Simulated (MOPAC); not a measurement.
## GeO (charge +1): geometry relaxation

System: GeO, charge +1, multiplicity 2.
Method: PM6-D3, unrestricted, dispersion D3 (MOPAC 23.2.5).

The geometry was optimised with PM6-D3.

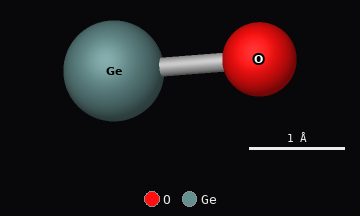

The input geometry (ball-and-stick view, seen at a tilt). Sticks mark near contacts. Bond lengths as drawn: Ge–O 1.59 Å.

Results in brief

- outcome: converged
- total energy: −13.296213 hartree
- dispersion energy: −0.000002 hartree
- heat of formation: 194.98 kcal/mol
- basis functions: 8
- largest force: 0.000 eV/Å
- ⟨S²⟩: 0.762
- hardware: 1 thread of Arm Neoverse N1, 98 GiB of memory available, shared host
- peak memory: 0.071 GiB

Remarks

MOPAC's energies along a path are heats of formation.

Input file (mol.mop)
```
PM6-D3 DISP CHARGE=1 DOUBLET CYCLES=300 GNORM=0.05 AUX(PRECISION=9) THREADS=1
GeO optimise

O      0.002939 +1    -0.004502 +1     0.000409 +1
Ge     0.020887 +1    -0.003590 +1     1.590158 +1
```

Launch command:
```bash
mopac mol.mop
```

Output
```
MOPAC v23.2.5
PM6-D3 CALCULATION RESULTS

 *  PM6-D3     - CORRECT DISPERSION USING D3 METHOD
 *  DOUBLET    - SPIN STATE DEFINED AS A DOUBLET
 *
 *
 *
 *                 CHARGE ON SYSTEM = +1
 *
 *
 *
 *  THREADS=1  - MULTI-THREADING NOT USED
 *  CYCLES=    - DO A MAXIMUM OF 300 STEPS
 *  GNORM      - EXIT WHEN GRADIENT NORM DROPS BELOW 0.050
 *  AUX        - OUTPUT AUXILIARY INFORMATION
 *  DISP       - PRINT DISPERSION AND HYDROGEN BOND ENERGIES
PM6-D3 DISP CHARGE=1 DOUBLET CYCLES=300 GNORM=0.05 AUX(PRECISION=9) THREADS=1
 GeO optimise

   ATOM   CHEMICAL          X               Y               Z
  NUMBER   SYMBOL      (ANGSTROMS)     (ANGSTROMS)     (ANGSTROMS)

     1       O          0.00293900  *  -0.00450200  *   0.00040900  *
     2      Ge          0.02088700  *  -0.00359000  *   1.59015800  *

          CARTESIAN COORDINATES

    NO.       ATOM           X           Y           Z

     1         O          0.0029     -0.0045      0.0004
     2        Ge          0.0209     -0.0036      1.5902

           Empirical Formula: O Ge  =     2 atoms

      MOLECULAR POINT GROUP   :   C*v

 DOUBLET STATE CALCULATION

          UHF CALCULATION, NO. OF ALPHA ELECTRONS =    5
                           NO. OF BETA  ELECTRONS =    4

          Geometry optimization using EF

          DIAGONAL MATRIX USED AS START HESSIAN
```

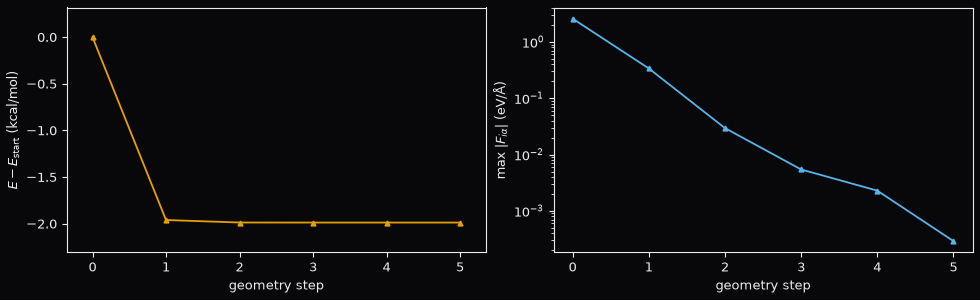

Progress of the relaxation, step by step (steps are counted from 0).

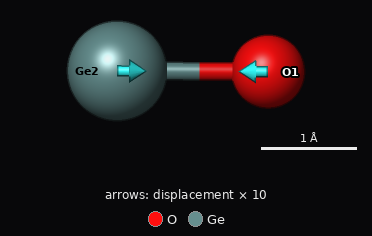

The starting structure with the displacements as teal arrows, magnified 10 times (ball-and-stick view, seen at a tilt). The two geometries are laid on each other by the best rigid fit. The energy falls by 1.99 kcal/mol in 5 geometry steps. Largest force component: 2.6 eV/Å at the start, 0.00029 eV/Å at the end. The largest moves after the best rigid fit, 0.032 Å, are those of O1 and Ge2. By element the largest moves are O 0.032 Å, Ge 0.032 Å. Among the contacts that change: O1–Ge2 1.590 → 1.527 Å. (Atoms are counted from 1 in the order of the input.)

```
 CYCLE:     1 TIME:   0.008 TIME LEFT:  2.00D  GRAD.:    84.546 HEAT:  196.9680
 CYCLE:     2 TIME:   0.000 TIME LEFT:  2.00D  GRAD.:    11.056 HEAT:  195.0081
 CYCLE:     3 TIME:   0.000 TIME LEFT:  2.00D  GRAD.:     0.963 HEAT:  194.9815
 CYCLE:     4 TIME:   0.000 TIME LEFT:  2.00D  GRAD.:     0.177 HEAT:  194.9810
 CYCLE:     5 TIME:   0.008 TIME LEFT:  2.00D  GRAD.:     0.075 HEAT:  194.9810
 CYCLE:     6 TIME:   0.000 TIME LEFT:  2.00D  GRAD.:     0.010 HEAT:  194.9810

     GRADIENT =  0.00955 IS LESS THAN CUTOFF =  0.05000

 -------------------------------------------------------------------------------
 PM6-D3 DISP CHARGE=1 DOUBLET CYCLES=300 GNORM=0.05 AUX(PRECISION=9) THREADS=1
 GeO optimise

     GEOMETRY OPTIMISED USING EIGENVECTOR FOLLOWING (EF).
     SCF FIELD WAS ACHIEVED

                              PM6-D3 CALCULATION

          FINAL HEAT OF FORMATION =        194.98101 KCAL/MOL =     815.80053 KJ/MOL

          TOTAL ENERGY            =      -8343.49967 KCAL/MOL = ELECTRONIC ENERGY + CORE-CORE REPULSION
          ENERGY OF ATOMS         =       8538.48208 KCAL/MOL
                              SUM =        194.98241 KCAL/MOL
          DISPERSION ENERGY       =         -0.00140 KCAL/MOL
                              SUM =        194.98101 KCAL/MOL = FINAL HEAT OF FORMATION

          TOTAL ENERGY            =       -361.80839 EV
          ELECTRONIC ENERGY       =       -528.00259 EV
          CORE-CORE REPULSION     =        166.19420 EV
          COSMO AREA              =         80.61 SQUARE ANGSTROMS
          COSMO VOLUME            =         67.21 CUBIC ANGSTROMS

          GRADIENT NORM           =          0.00955          =       0.00675 PER ATOM
          IONIZATION POTENTIAL    =         16.390768 EV
          ALPHA SOMO LUMO (EV)    =        -16.391 -6.174
          BETA  SOMO LUMO (EV)    =        -18.023 -8.393
          NO. OF ALPHA ELECTRONS  =          5
          NO. OF BETA  ELECTRONS  =          4
          MOLECULAR WEIGHT        =         88.5894         POINT GROUP:  C*v

          MOLECULAR DIMENSIONS (Angstroms)

            Atom       Atom       Distance
           Ge     2    O     1     1.52656
           Ge     2    O     1     0.00000
            O     1   Ge     2     0.00000

          SCF CALCULATIONS        =          9

          WALL-CLOCK TIME         =      0.023 SECONDS
          COMPUTATION TIME        =      0.020 SECONDS

   ATOM   CHEMICAL          X               Y               Z
  NUMBER   SYMBOL      (ANGSTROMS)     (ANGSTROMS)     (ANGSTROMS)

     1       O          0.00317431  *  -0.00448710  *   0.03205448  *
     2      Ge          0.02065169  *  -0.00360490  *   1.55851252  *

                             CARTESIAN COORDINATES

   1    O        0.003174310    -0.004487098     0.032054475
   2   Ge        0.020651690    -0.003604902     1.558512525

           Empirical Formula: O Ge  =     2 atoms

      MOLECULAR POINT GROUP   :   C*v

          ALPHA EIGENVALUES
 -35.14610 -24.33109 -19.31852 -19.31852 -16.39077  -6.17390  -6.17390  -3.76738

           BETA EIGENVALUES
 -33.08244 -21.03739 -18.02309 -18.02309  -8.39320  -5.86709  -5.86709  -3.10270

              NET ATOMIC CHARGES AND DIPOLE CONTRIBUTIONS

  ATOM NO.   TYPE          CHARGE      No. of ELECS.   s-Pop       p-Pop
    1          O          -0.444042        6.4440     1.77527     4.66877
    2         Ge           1.444042        2.5560     1.55393     1.00203
 DIPOLE           X         Y         Z       TOTAL
 POINT-CHG.     0.052     0.003     4.580     4.580
 HYBRID        -0.012    -0.001    -1.005     1.005
 SUM            0.041     0.002     3.575     3.575

          ATOMIC ORBITAL ELECTRON POPULATIONS

     Atom    s        px        py        pz
    1  O   1.77527   1.71474   1.71481   1.23922
    2 Ge   1.55393   0.28521   0.28519   0.43163

                    (SZ)    =    0.500000
                    (S**2)  =    0.762410

          ATOMIC ORBITAL SPIN POPULATIONS

    Atom   Total    s     px     py     pz
         Atomic
    1  O  0.6479  0.037  0.049  0.049  0.514
    2 Ge  0.3521  0.281 -0.049 -0.049  0.168

 *                    *
 * JOB ENDED NORMALLY *
 *                    *

 TOTAL JOB TIME:             0.02 SECONDS

 == MOPAC DONE ==
```

Trajectory as extended XYZ (Å, eV, eV/Å), 6 frames, from step=0 to step=5
```
2
Properties=species:S:1:pos:R:3:forces:R:3 step=0 energy=8.54134
O     0.0029   -0.0045    0.0004    0.0292   0.0015   2.5923
Ge    0.0209   -0.0036    1.5902   -0.0292  -0.0015  -2.5923
2
Properties=species:S:1:pos:R:3:forces:R:3 step=1 energy=8.45635
O     0.0032   -0.0045    0.0358   -0.0040  -0.0002  -0.3390
Ge    0.0206   -0.0036    1.5548    0.0040   0.0002   0.3390
2
Properties=species:S:1:pos:R:3:forces:R:3 step=2 energy=8.45520
O     0.0032   -0.0045    0.0317    0.0003   0.0000   0.0295
Ge    0.0207   -0.0036    1.5589   -0.0003   0.0000  -0.0295
2
Properties=species:S:1:pos:R:3:forces:R:3 step=3 energy=8.45518
O     0.0032   -0.0045    0.0320    0.0000   0.0000   0.0054
Ge    0.0207   -0.0036    1.5586    0.0000   0.0000  -0.0054
2
Properties=species:S:1:pos:R:3:forces:R:3 step=4 energy=8.45518
O     0.0032   -0.0045    0.0321   -0.0001   0.0000  -0.0023
Ge    0.0207   -0.0036    1.5585    0.0001   0.0000   0.0023
2
Properties=species:S:1:pos:R:3:forces:R:3 step=5 energy=8.45518
O     0.0032   -0.0045    0.0321    0.0000   0.0000   0.0003
Ge    0.0207   -0.0036    1.5585    0.0000   0.0000  -0.0003
```
